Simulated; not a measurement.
# Ga2SbAs: how the settings move a single-point run

How sensitive is a single-point run of Ga2SbAs to its settings? A reference run comes first, then six runs with altered input. The cell is built on a prototype (ordering on wurtzite) and needn't be the phase found in nature.

Method: reference: DFT, PBE, plane waves, PAW.

5 further runs of the same task are left out: 1 for a known fault of the program, 4 that didn't finish.

## (1) The system as given

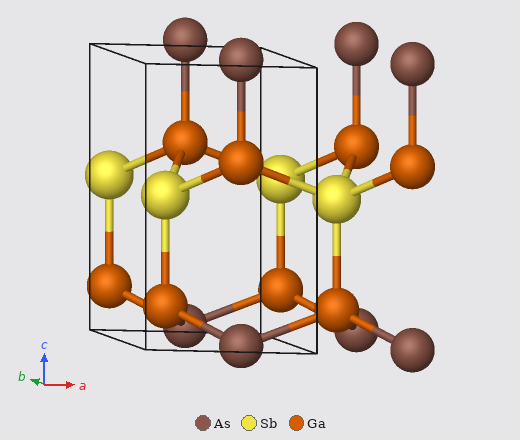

Start, viewed slightly off an axis; arsenic brown, antimony yellow, gallium orange. 2×2×1 cells are drawn. Atoms on the faces are drawn again on the opposite ones.

As a file:

```cif
data_structure
_symmetry_space_group_name_H-M 'P3m1'
_symmetry_Int_Tables_number 156
_cell_length_a 4.1654
_cell_length_b 4.1654
_cell_length_c 6.8698
_cell_angle_alpha 90.000
_cell_angle_beta 90.000
_cell_angle_gamma 120.000
_cell_volume 103.23
loop_
_atom_site_label
_atom_site_type_symbol
_atom_site_symmetry_multiplicity
_atom_site_Wyckoff_symbol
_atom_site_fract_x
_atom_site_fract_y
_atom_site_fract_z
_atom_site_occupancy
As1 As 1 c 0.66667 0.33333 0.99939 1
Sb1 Sb 1 b 0.33333 0.66667 0.49858 1
Ga1 Ga 1 c 0.66667 0.33333 0.64068 1
Ga2 Ga 1 b 0.33333 0.66667 0.11135 1
```

## (2) Reference

input.yaml

```yaml
crystal:
  lattice:
    - [4.1654452396, 0.0, 0.0]
    - [-2.0827226198, 3.6073813955, 0.0]
    - [0.0, 0.0, 6.8697822338]
  atoms:
    - { symbol: As, position: [0.6666666667, 0.3333333333, -0.0006127987] }
    - { symbol: Sb, position: [0.3333333333, 0.6666666667, 0.4985818675] }
    - { symbol: Ga, position: [0.6666666667, 0.3333333333, 0.6406815921] }
    - { symbol: Ga, position: [0.3333333333, 0.6666666667, 0.1113493391] }
kpoints:
  mp_grid: { grid: [6, 6, 4] }
hamiltonian:
  xc: pbe
scf:
  occupations: { method: fermi_dirac, width: 0.02 }
  n_extra_bands: 5
output:
  forces: true
  stress: true
  eigenvalues: true
```

The run is started by

```sh
$ dft run input.yaml --threads 4 --pin off --max-ram 3686MiB --backend cpu --events-out ev --progress --plain --runs-dir out
```

What it wrote (excerpt; [...] marks lines left out):

```text
Warning: RAYON_NUM_THREADS=4 ignored (pool sized by the plan → 4); use --threads N
scf.n_extra_bands = 5 over 28 filled bands (N_el = 56.0): the run solves 33 bands
[...]
Pseudopotentials: kind: paw
Pseudopotential: As, paw, valence charge 15, recommended cutoff 420 eV (normal), As.paw
Pseudopotential: Sb, paw, valence charge 15, recommended cutoff 420 eV (normal), Sb.paw
Pseudopotential: Ga, paw, valence charge 13, recommended cutoff 420 eV (normal), Ga.paw
Functional definition: PBE
[...]
Crystal: 4 atoms, lattice volume = 103.228 Å³
Basis set: ecut = 420 eV, 1985 PW (Γ), exchange–correlation on 60×60×96 points (8 copies of the dense FFT grid, shifted against one another)
Bands: 33, of which v1, the nominal top of the filled ones, is band 28 counted from 1 (27 counted from 0)
Symmetry: 6 space group operations
Space group: P3m1 (ITA 156), of the structure as read, at distance tolerance 4.7e-5 Å
k-points: 24 of 144 (time reversal used)
[...]
SCF iter   1: F=—  HF=-18907.467123 eV  |F-HF|=—  |Δ(HF+E_count)|=         —  Δρ=1.76e-3  dr2=8.94e-3  ethr=1.77e-3  ⟨swp⟩=6.6  Hψ=3247  notcnv=0
[...]
SCF iter   7: F=-18907.462790 eV  HF=-18907.462790 eV  |F-HF|=5.27e-8  |Δ(HF+E_count)|=   3.32e-7  Δρ=1.03e-5  dr2=9.18e-8  ethr=1.79e-10  ⟨swp⟩=7.5  Hψ=3980  notcnv=0
[...]
SCF converged after 7 iterations
Free energy (F): -18907.462790 eV
[...]
E sigma→0 (E₀):  -18907.462478 eV
Entropy (-TS):   -0.000624 eV (-0.156 meV/atom)
Fermi energy:    8.094045 eV
[...]
--- Forces (eV/Å), atoms counted from 1 ---
  atom   1  As     0.00000000     0.00000000     0.06282220
  atom   2  Sb    -0.00000000    -0.00000000    -0.05453861
  atom   3  Ga     0.00000000     0.00000000     0.02216988
  atom   4  Ga    -0.00000000    -0.00000000    -0.03043099
[...]
--- Stress (GPa, compression-positive) ---
        2.274425      -0.000000       0.000000
       -0.000000       2.274425      -0.000000
        0.000000      -0.000000       2.190869
  P = ⅓ Tr σ = 2.2466 GPa (22.466 kbar)
--- Band table (eV; the first three rows and the last of 24) ---
[...]
```

It took 1.2 s on 4 threads of Intel Xeon 6975P-C (Granite Rapids), shared host; peak memory 0.46 GiB.

## (3) Changed: ecutrho_ratio 12

input.yaml: that of step 2 with these lines changed.

```diff
@@ -17,2 +17,3 @@
   n_extra_bands: 5
+  max_iter: 68
 output:
@@ -21 +22,3 @@
   eigenvalues: true
+basis:
+  ecutrho_ratio: 12
```

The run is started by

```sh
$ dft run input.yaml --threads 4 --pin off --max-ram 3686MiB --backend cpu --events-out ev --progress --plain --runs-dir out
```

What it wrote (excerpt; [...] marks lines left out):

```text
Warning: RAYON_NUM_THREADS=4 ignored (pool sized by the plan → 4); use --threads N
scf.n_extra_bands = 5 over 28 filled bands (N_el = 56.0): the run solves 33 bands
[...]
[... 5 set-up lines as earlier in the session ...]
[...]
Crystal: 4 atoms, lattice volume = 103.228 Å³
Basis set: ecut = 420 eV, 1985 PW (Γ), exchange–correlation on 100×100×160 points (8 copies of the dense FFT grid, shifted against one another)
Bands: 33, of which v1, the nominal top of the filled ones, is band 28 counted from 1 (27 counted from 0)
[... 2 set-up lines as earlier in the session ...]
k-points: 24 of 144 (time reversal used)
[...]
SCF iter   1: F=—  HF=-18907.467163 eV  |F-HF|=—  |Δ(HF+E_count)|=         —  Δρ=1.76e-3  dr2=8.94e-3  ethr=1.77e-3  ⟨swp⟩=6.6  Hψ=3247  notcnv=0
[...]
SCF iter   7: F=-18907.462782 eV  HF=-18907.462782 eV  |F-HF|=5.20e-8  |Δ(HF+E_count)|=   3.16e-7  Δρ=1.03e-5  dr2=9.32e-8  ethr=1.79e-10  ⟨swp⟩=7.5  Hψ=3985  notcnv=0
[...]
SCF converged after 7 iterations
Free energy (F): -18907.462782 eV
[...]
E sigma→0 (E₀):  -18907.462470 eV
Entropy (-TS):   -0.000624 eV (-0.156 meV/atom)
Fermi energy:    8.094045 eV
[...]
--- Forces (eV/Å), atoms counted from 1 ---
  atom   1  As     0.00000000     0.00000000     0.06282129
  atom   2  Sb    -0.00000000    -0.00000000    -0.05453858
  atom   3  Ga     0.00000000     0.00000000     0.02217304
  atom   4  Ga    -0.00000000    -0.00000000    -0.03043314
[...]
--- Stress (GPa, compression-positive) ---
        2.274420      -0.000000       0.000000
       -0.000000       2.274420      -0.000000
        0.000000      -0.000000       2.190870
  P = ⅓ Tr σ = 2.2466 GPa (22.466 kbar)
--- Band table (eV; the first three rows and the last of 24) ---
[...]
```

It took 1.6 s on 4 threads of Intel Xeon 6975P-C (Granite Rapids), shared host; peak memory 0.61 GiB.

Changing the numerical grids leaves the energy as it was (0.0 meV/atom).

## (4) Changing settings: occupations.method gaussian, occupations.width 0.2

input.yaml: that of step 2 with these lines changed.

```diff
@@ -15,3 +15,3 @@
 scf:
-  occupations: { method: fermi_dirac, width: 0.02 }
+  occupations: { method: gaussian, width: 0.2 }
   n_extra_bands: 5
```

The run is started by

```sh
$ dft run input.yaml --threads 4 --pin off --max-ram 3686MiB --backend cpu --events-out ev --progress --plain --runs-dir out
```

What it wrote (excerpt; [...] marks lines left out):

```text
Warning: RAYON_NUM_THREADS=4 ignored (pool sized by the plan → 4); use --threads N
scf.n_extra_bands = 5 over 28 filled bands (N_el = 56.0): the run solves 33 bands
[...]
[... 5 set-up lines as earlier in the session ...]
[...]
Crystal: 4 atoms, lattice volume = 103.228 Å³
Basis set: ecut = 420 eV, 1985 PW (Γ), exchange–correlation on 60×60×96 points (8 copies of the dense FFT grid, shifted against one another)
Bands: 33, of which v1, the nominal top of the filled ones, is band 28 counted from 1 (27 counted from 0)
[... 2 set-up lines as earlier in the session ...]
k-points: 24 of 144 (time reversal used)
[...]
SCF iter   1: F=—  HF=-18907.469486 eV  |F-HF|=—  |Δ(HF+E_count)|=         —  Δρ=1.72e-3  dr2=7.71e-3  ethr=1.77e-3  ⟨swp⟩=5.8  Hψ=3043  notcnv=0
[...]
SCF iter  10: F=-18907.465470 eV  HF=-18907.465470 eV  |F-HF|=3.12e-8  |Δ(HF+E_count)|=   2.32e-8  Δρ=5.29e-6  dr2=4.16e-8  ethr=1.79e-10  ⟨swp⟩=7.5  Hψ=3359  notcnv=0
[...]
SCF converged after 10 iterations
Free energy (F): -18907.465470 eV
[...]
E sigma→0 (E₀):  -18907.462909 eV
Entropy (-TS):   -0.005123 eV (-1.281 meV/atom)
Fermi energy:    8.072984 eV
[...]
--- Forces (eV/Å), atoms counted from 1 ---
  atom   1  As     0.00000000     0.00000000     0.07173859
  atom   2  Sb    -0.00000000    -0.00000000    -0.05933308
  atom   3  Ga     0.00000000     0.00000000     0.03110152
  atom   4  Ga    -0.00000000    -0.00000000    -0.04350675
[...]
--- Stress (GPa, compression-positive) ---
        2.289830      -0.000000       0.000000
        0.000000       2.289830      -0.000000
        0.000000      -0.000000       2.201481
  P = ⅓ Tr σ = 2.2604 GPa (22.604 kbar)
--- Band table (eV; the first three rows and the last of 24) ---
[...]
```

It took 1.4 s on 4 threads of Intel Xeon 6975P-C (Granite Rapids), shared host; peak memory 0.45 GiB.

Changing the smearing hardly moves the energy: -0.1 meV/atom. Cost: 10 SCF cycles against 7.

## (5) Changing settings: occupations.method methfessel_paxton, occupations.width 0.001

input.yaml: that of step 2 with these lines changed.

```diff
@@ -15,3 +15,3 @@
 scf:
-  occupations: { method: fermi_dirac, width: 0.02 }
+  occupations: { method: methfessel_paxton, width: 0.001 }
   n_extra_bands: 5
```

The run is started by

```sh
$ dft run input.yaml --threads 4 --pin off --max-ram 3686MiB --backend cpu --events-out ev --progress --plain --runs-dir out
```

What it wrote (excerpt; [...] marks lines left out):

```text
Warning: RAYON_NUM_THREADS=4 ignored (pool sized by the plan → 4); use --threads N
scf.n_extra_bands = 5 over 28 filled bands (N_el = 56.0): the run solves 33 bands
[...]
[... 5 set-up lines as earlier in the session ...]
[...]
Crystal: 4 atoms, lattice volume = 103.228 Å³
Basis set: ecut = 420 eV, 1985 PW (Γ), exchange–correlation on 60×60×96 points (8 copies of the dense FFT grid, shifted against one another)
Bands: 33, of which v1, the nominal top of the filled ones, is band 28 counted from 1 (27 counted from 0)
[... 2 set-up lines as earlier in the session ...]
[...]
SCF converged after 21 iterations
Stability not checked: this state was not tested for a lower state beside it, because cold or Methfessel-Paxton smearing, or corrected tetrahedra, fill the levels in a way that the test cannot read (fill_not_monotonic; see scf.lower_state_search)
Free energy (F): -18907.462185 eV
[...]
E sigma→0 (E₀):  -18907.462184 eV
Entropy (-TS):   -0.000005 eV (-0.001 meV/atom)
Fermi energy:    8.115855 eV
[...]
--- Forces (eV/Å), atoms counted from 1 ---
  atom   1  As     0.00000000     0.00000000     0.06962341
  atom   2  Sb    -0.00000000    -0.00000000    -0.06017497
  atom   3  Ga     0.00000000     0.00000000     0.03114564
  atom   4  Ga    -0.00000000    -0.00000000    -0.04059720
[...]
--- Stress (GPa, compression-positive) ---
        2.292583       0.000000       0.000000
       -0.000000       2.292583      -0.000000
        0.000000      -0.000000       2.182398
  P = ⅓ Tr σ = 2.2559 GPa (22.559 kbar)
--- Band table (eV; the first three rows and the last of 24) ---
[...]
```

Run time: 2.2 s. Hardware: 4 threads of Intel Xeon 6975P-C (Granite Rapids), shared host; peak memory 0.46 GiB.

Changing the smearing leaves the energy as it was (+0.1 meV/atom). Cost: 21 SCF cycles against 7, 2.2 s against 1.2 s.

## (6) Changed: occupations.method gaussian, occupations.width 0.05

input.yaml: that of step 2 with these lines changed.

```diff
@@ -15,3 +15,3 @@
 scf:
-  occupations: { method: fermi_dirac, width: 0.02 }
+  occupations: { method: gaussian, width: 0.05 }
   n_extra_bands: 5
```

The run is started by

```sh
$ dft run input.yaml --threads 4 --pin off --max-ram 3686MiB --backend cpu --events-out ev --progress --plain --runs-dir out
```

What it wrote (excerpt; [...] marks lines left out):

```text
Warning: RAYON_NUM_THREADS=4 ignored (pool sized by the plan → 4); use --threads N
scf.n_extra_bands = 5 over 28 filled bands (N_el = 56.0): the run solves 33 bands
[...]
[... 5 set-up lines as earlier in the session ...]
[...]
Crystal: 4 atoms, lattice volume = 103.228 Å³
Basis set: ecut = 420 eV, 1985 PW (Γ), exchange–correlation on 60×60×96 points (8 copies of the dense FFT grid, shifted against one another)
Bands: 33, of which v1, the nominal top of the filled ones, is band 28 counted from 1 (27 counted from 0)
[... 2 set-up lines as earlier in the session ...]
k-points: 24 of 144 (time reversal used)
[...]
SCF iter   1: F=—  HF=-18907.467120 eV  |F-HF|=—  |Δ(HF+E_count)|=         —  Δρ=1.76e-3  dr2=8.94e-3  ethr=1.77e-3  ⟨swp⟩=6.2  Hψ=3204  notcnv=0
[...]
SCF iter   7: F=-18907.462789 eV  HF=-18907.462789 eV  |F-HF|=6.08e-8  |Δ(HF+E_count)|=   3.50e-7  Δρ=1.07e-5  dr2=9.91e-8  ethr=1.79e-10  ⟨swp⟩=7.7  Hψ=4024  notcnv=0
[...]
SCF converged after 7 iterations
Free energy (F): -18907.462789 eV
[...]
E sigma→0 (E₀):  -18907.462478 eV
Entropy (-TS):   -0.000621 eV (-0.155 meV/atom)
Fermi energy:    8.092187 eV
[...]
--- Forces (eV/Å), atoms counted from 1 ---
  atom   1  As     0.00000000     0.00000000     0.06275721
  atom   2  Sb    -0.00000000    -0.00000000    -0.05448630
  atom   3  Ga     0.00000000     0.00000000     0.02208903
  atom   4  Ga    -0.00000000    -0.00000000    -0.03033593
[...]
--- Stress (GPa, compression-positive) ---
        2.274266      -0.000000       0.000000
       -0.000000       2.274266      -0.000000
        0.000000      -0.000000       2.190924
  P = ⅓ Tr σ = 2.2465 GPa (22.465 kbar)
--- Band table (eV; the first three rows and the last of 24) ---
[...]
```

It took 1.1 s on 4 threads of Intel Xeon 6975P-C (Granite Rapids), shared host; peak memory 0.45 GiB.

Changing the smearing leaves the energy as it was (0.0 meV/atom).

## (7) Changing settings: occupations.method cold, occupations.width 0.05

input.yaml: that of step 2 with these lines changed.

```diff
@@ -15,3 +15,3 @@
 scf:
-  occupations: { method: fermi_dirac, width: 0.02 }
+  occupations: { method: cold, width: 0.05 }
   n_extra_bands: 5
```

The run is started by

```sh
$ dft run input.yaml --threads 4 --pin off --max-ram 3686MiB --backend cpu --events-out ev --progress --plain --runs-dir out
```

What it wrote (excerpt; [...] marks lines left out):

```text
Warning: RAYON_NUM_THREADS=4 ignored (pool sized by the plan → 4); use --threads N
scf.n_extra_bands = 5 over 28 filled bands (N_el = 56.0): the run solves 33 bands
[...]
[... 5 set-up lines as earlier in the session ...]
[...]
Crystal: 4 atoms, lattice volume = 103.228 Å³
Basis set: ecut = 420 eV, 1985 PW (Γ), exchange–correlation on 60×60×96 points (8 copies of the dense FFT grid, shifted against one another)
Bands: 33, of which v1, the nominal top of the filled ones, is band 28 counted from 1 (27 counted from 0)
[... 2 set-up lines as earlier in the session ...]
[...]
SCF converged after 7 iterations
Stability not checked: this state was not tested for a lower state beside it, because cold or Methfessel-Paxton smearing, or corrected tetrahedra, fill the levels in a way that the test cannot read (fill_not_monotonic; see scf.lower_state_search)
Free energy (F): -18907.462591 eV
[...]
E sigma→0 (E₀):  -18907.462450 eV
Entropy (-TS):   -0.000422 eV (-0.106 meV/atom)
Fermi energy:    8.103717 eV
[...]
--- Forces (eV/Å), atoms counted from 1 ---
  atom   1  As     0.00000000     0.00000000     0.06297983
  atom   2  Sb    -0.00000000    -0.00000000    -0.05471656
  atom   3  Ga     0.00000000     0.00000000     0.02236612
  atom   4  Ga    -0.00000000    -0.00000000    -0.03064147
[...]
--- Stress (GPa, compression-positive) ---
        2.274995      -0.000000       0.000000
       -0.000000       2.274995      -0.000000
        0.000000      -0.000000       2.190704
  P = ⅓ Tr σ = 2.2469 GPa (22.469 kbar)
--- Band table (eV; the first three rows and the last of 24) ---
[...]
```

Wall time 1.1 s (4 threads of Intel Xeon 6975P-C (Granite Rapids), shared host); peak memory 0.45 GiB.

Changing the smearing leaves the energy as it was (0.0 meV/atom).

## (8) Changed: ecutwfc 900

input.yaml: that of step 2 with these lines changed.

```diff
@@ -21 +21,3 @@
   eigenvalues: true
+basis:
+  ecutwfc: 900
```

The run is started by

```sh
$ dft run input.yaml --threads 4 --pin off --max-ram 3686MiB --backend cpu --events-out ev --progress --plain --runs-dir out
```

What it wrote (excerpt; [...] marks lines left out):

```text
Warning: RAYON_NUM_THREADS=4 ignored (pool sized by the plan → 4); use --threads N
scf.n_extra_bands = 5 over 28 filled bands (N_el = 56.0): the run solves 33 bands
[...]
[... 5 set-up lines as earlier in the session ...]
[...]
Crystal: 4 atoms, lattice volume = 103.228 Å³
Basis set: ecut = 900 eV, 6363 PW (Γ), exchange–correlation on 90×90×144 points (8 copies of the dense FFT grid, shifted against one another)
Bands: 33, of which v1, the nominal top of the filled ones, is band 28 counted from 1 (27 counted from 0)
[... 2 set-up lines as earlier in the session ...]
k-points: 24 of 144 (time reversal used)
[...]
SCF iter   1: F=—  HF=-18907.473191 eV  |F-HF|=—  |Δ(HF+E_count)|=         —  Δρ=1.87e-3  dr2=9.12e-3  ethr=1.77e-3  ⟨swp⟩=7.6  Hψ=3468  notcnv=0
[...]
SCF iter   8: F=-18907.468535 eV  HF=-18907.468535 eV  |F-HF|=3.79e-9  |Δ(HF+E_count)|=   2.74e-8  Δρ=2.11e-6  dr2=3.37e-9  ethr=1.79e-10  ⟨swp⟩=9.5  Hψ=3962  notcnv=0
[...]
SCF converged after 8 iterations
Free energy (F): -18907.468535 eV
[...]
E sigma→0 (E₀):  -18907.468223 eV
Entropy (-TS):   -0.000624 eV (-0.156 meV/atom)
Fermi energy:    8.093702 eV
[...]
--- Forces (eV/Å), atoms counted from 1 ---
  atom   1  As     0.00000000     0.00000000     0.06284914
  atom   2  Sb    -0.00000000    -0.00000000    -0.05454362
  atom   3  Ga     0.00000000     0.00000000     0.02174338
  atom   4  Ga    -0.00000000    -0.00000000    -0.03004882
[...]
--- Stress (GPa, compression-positive) ---
        2.273559      -0.000000       0.000000
       -0.000000       2.273559      -0.000000
        0.000000      -0.000000       2.189968
  P = ⅓ Tr σ = 2.2457 GPa (22.457 kbar)
--- Band table (eV; the first three rows and the last of 24) ---
[...]
```

Wall time 3.7 s (4 threads of Intel Xeon 6975P-C (Granite Rapids), shared host); peak memory 0.75 GiB.

Changing the cutoff moves the energy by -1.4 meV/atom. More plane waves (900 against 420 eV) lower the energy, so the reference carries about that much basis error. Cost: 8 SCF cycles against 7, 3.7 s against 1.2 s.

## (9) Side by side

```
                                                             run     ending        energy change  pressure (GPa)  gap (eV)  force (eV/Å)  cycles   time
                                                       reference  converged                    0             2.2      0.00          0.06       7  1.2 s
                                             1: ecutrho_ratio 12  converged         0.0 meV/atom             2.2      0.00          0.06       7  1.6 s
           2: occupations.method gaussian, occupations.width 0.2  converged  -0.1 meV/atom (σ→0)             2.3      0.00          0.07      10  1.4 s
3: occupations.method methfessel_paxton, occupations.width 0.001  converged  +0.1 meV/atom (σ→0)             2.3      0.00          0.07      21  2.2 s
          4: occupations.method gaussian, occupations.width 0.05  converged   0.0 meV/atom (σ→0)             2.2      0.00          0.06       7  1.1 s
              5: occupations.method cold, occupations.width 0.05  converged   0.0 meV/atom (σ→0)             2.2      0.00          0.06       7  1.1 s
                                                  6: ecutwfc 900  converged        -1.4 meV/atom             2.2      0.00          0.06       8  3.7 s
```

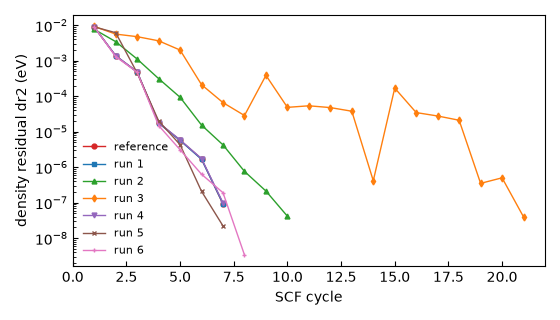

Residual by cycle in the longest SCF loop of each run; runs are numbered as in the table.

The pressure spans 2.2 to 2.3 GPa over the reference and the converged variants. Semilocal functionals close small gaps, so the missing gap need not be the real solid's. Of the variants the dearest is «ecutwfc 900» (3.7 s), the cheapest «occupations.method cold, occupations.width 0.05» (1.1 s), on a shared host.
